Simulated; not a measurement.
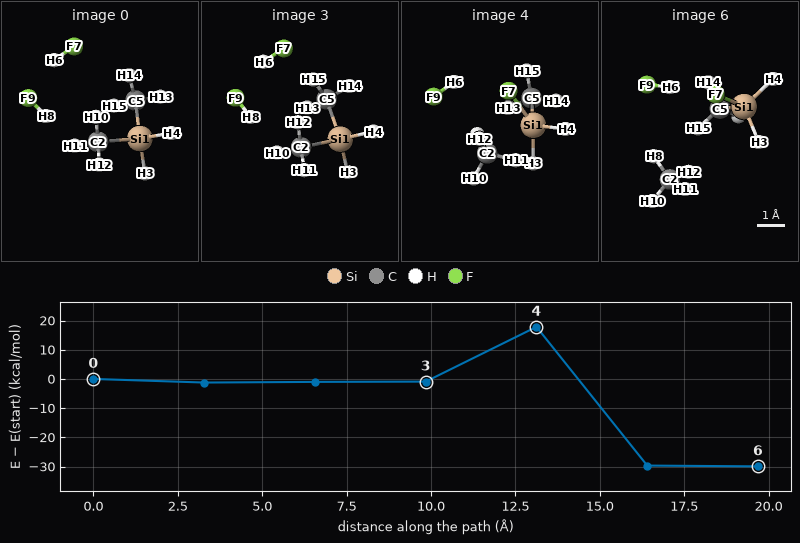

A search for the minimum-energy path of C$_{2}$H$_{10}$F$_{2}$Si by the nudged elastic band. Images are numbered from 0 (start) to 6 (end). A ball-and-stick model, seen at a tilt.

Level of theory: RKS PBE0-D4/def2-SVP. Run with 5 movable images; climbing image.

Q: What happens along the path, and what is the barrier?

A: Breaking: H6–F7 (0.93 → 2.05 at the top → 1.75 Å), H8–F9 (0.93 → 2.17 at the top → 2.67 Å), Si1–C2 (1.88 → 2.39 at the top → 3.94 Å). Forming: C2–H8 (2.19 → 1.10 at the top → 1.09 Å), H6–F9 (1.76 → 0.93 at the top → 0.93 Å), Si1–F7 (4.27 → 1.78 at the top → 1.63 Å). The highest point, image 4, lies 17.8 kcal/mol above the start and 47.8 kcal/mol above the end; the end is at −29.9 kcal/mol relative to the start. The band converged in 42 iterations. The largest component of the band force went from 56 to 0.033 eV/Å. No image climbed, so unless symmetry puts the highest image on the saddle point, the true maximum along this path can be higher. The largest force component is 0.29 eV/Å at the start and 0.84 eV/Å at the end; unless such forces sit on atoms held in place, that end is no minimum, and the barrier measured from it can be far off.

The run behind this (15 atoms in its input) needed 9 min of wall time on 8 threads of Intel Xeon at 2.5 GHz. Command: `dft run in.yaml --threads 8 --pin off --events-out ev --progress --plain --max-ram 19148MiB`. The host was shared, and the program was a development build.
